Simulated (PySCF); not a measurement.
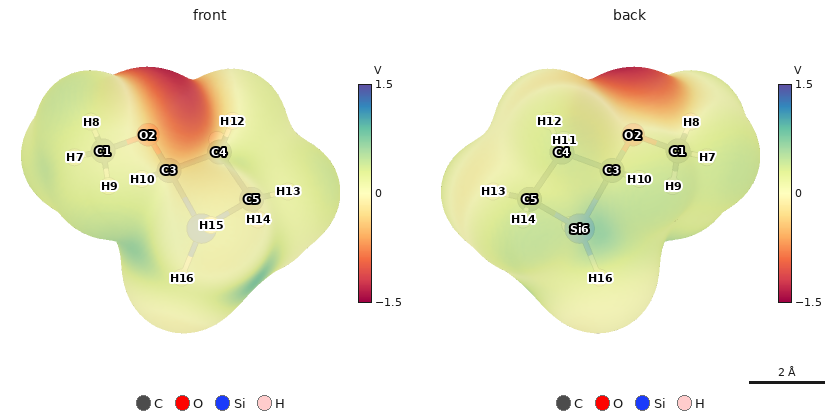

Figure 1: C4H10OSi (SMILES CO[C@H]1CC[SiH2]1). The electrostatic potential painted on the density surface at 0.001 e/bohr³, seen from the front and from behind; the colour scale runs from red (negative) to blue (positive).

Geometry: GFN2-xTB.

These are results of B3LYP/def2-SVPD, SCF density, gas phase (PySCF 2.14.0), not measurements.

```xyz
16

C     2.4384    0.0224    0.2654
O     1.2677   -0.6700    0.5809
C     0.2065   -0.3829   -0.3131
C    -1.0799   -1.1241    0.0899
C    -2.0970    0.0310   -0.0049
Si   -0.6945    1.3211   -0.1456
H     2.8159   -0.2626   -0.7264
H     3.1766   -0.2371    1.0223
H     2.2688    1.1092    0.2701
H     0.5221   -0.6364   -1.3369
H    -1.3144   -1.9774   -0.5454
H    -0.9696   -1.4770    1.1136
H    -2.7674    0.0941    0.8490
H    -2.7158   -0.0495   -0.8971
H    -0.3879    2.0495    1.0832
H    -0.6773    2.1987   -1.3166
```

Where is the surface potential most negative and most positive?

Answer. The most negative region (about −1.3 V, or −30 kcal/mol for a unit charge) lies over O2, the most positive (about +0.7 V, or +16 kcal/mol for a unit charge) over C3 and Si6. O2 is a likely acceptor of a hydrogen bond.

How polar is the molecule by this calculation?

Answer. Its dipole moment is 1.00 D.

Time and hardware: a run of the TDDFT B3LYP/def2-SVPD calculation behind this (16 atoms in its input) took 35 s (wall time) on one thread of Arm Neoverse V1, with a peak memory of 0.82 GiB. The host was shared, so the time is rough.
